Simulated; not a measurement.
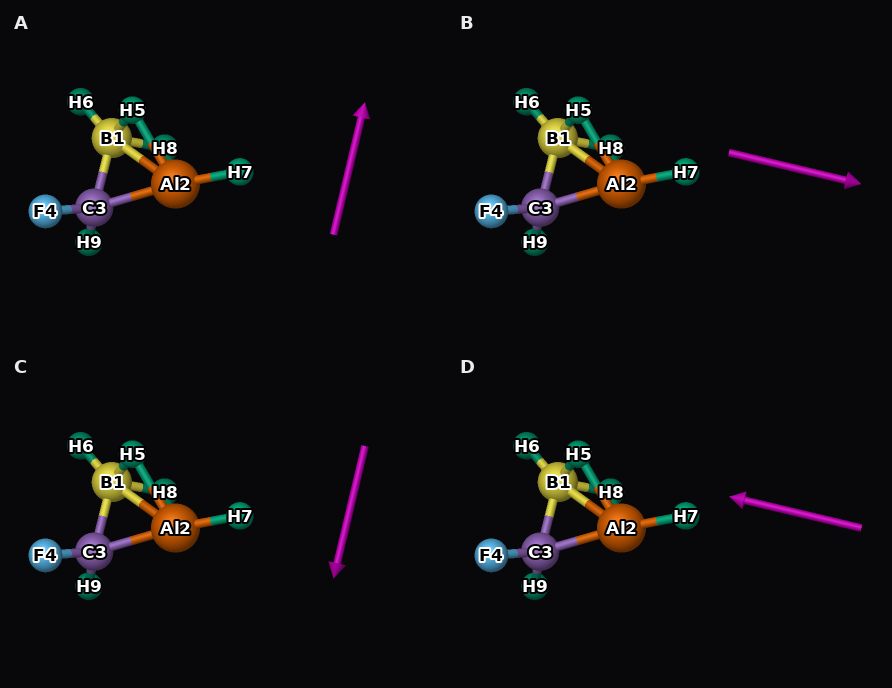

The same molecule four times, each with an arrow. Computed geometry: PBE-D4/def2-SVP optimisation. No frequency run is at hand to confirm it as a minimum. Properties computed with RKS PBE-D4/def2-SVP.

Which arrow points along the dipole moment, from the negative to the positive end?

Answer. B. The dipole moment is 2.50 D; it points from the side of F4, H6 to the side of H7 (the outermost atoms at the two ends).

A run of the calculation behind this (9 atoms in its input) took 50 s (wall time) on 2 threads of Arm Neoverse V2. The host was shared, so the time is rough. The program was a development build.
